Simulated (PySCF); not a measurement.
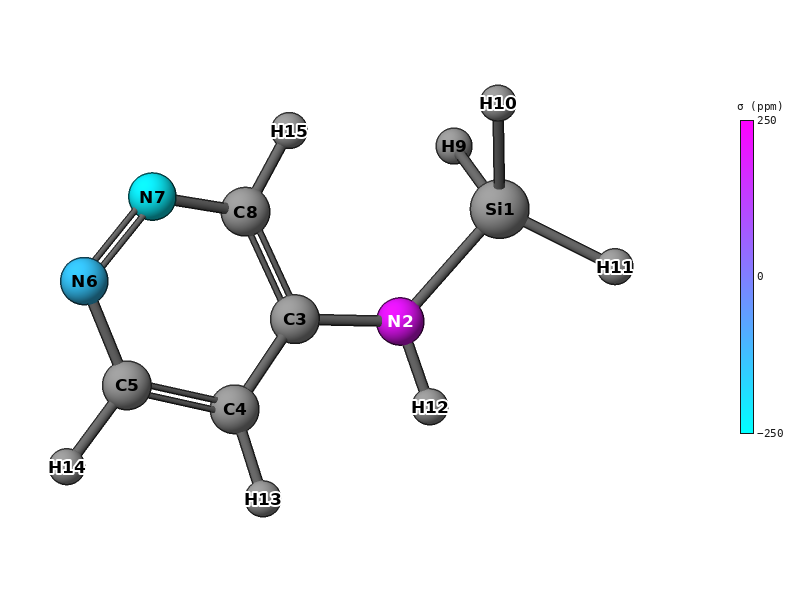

Atoms are coloured by their isotropic NMR shieldings (N only, the others grey). Geometry: a frame of a GFN2-xTB molecular-dynamics simulation, not a minimum. Properties computed with GIAO PBE0/pcSseg-1 NMR shielding, non-relativistic, gas phase (PySCF 2.14.0).

List the isotropic NMR shieldings of the N atoms.

```tsv
atom	σ (ppm)
N2	208.4
N6	−141.4
N7	−222.9
```

Run time: the PBE0/pcSseg-1 NMR shielding run behind this (15 atoms in its input) needed 89 s (wall time) on one thread (processor not recorded).
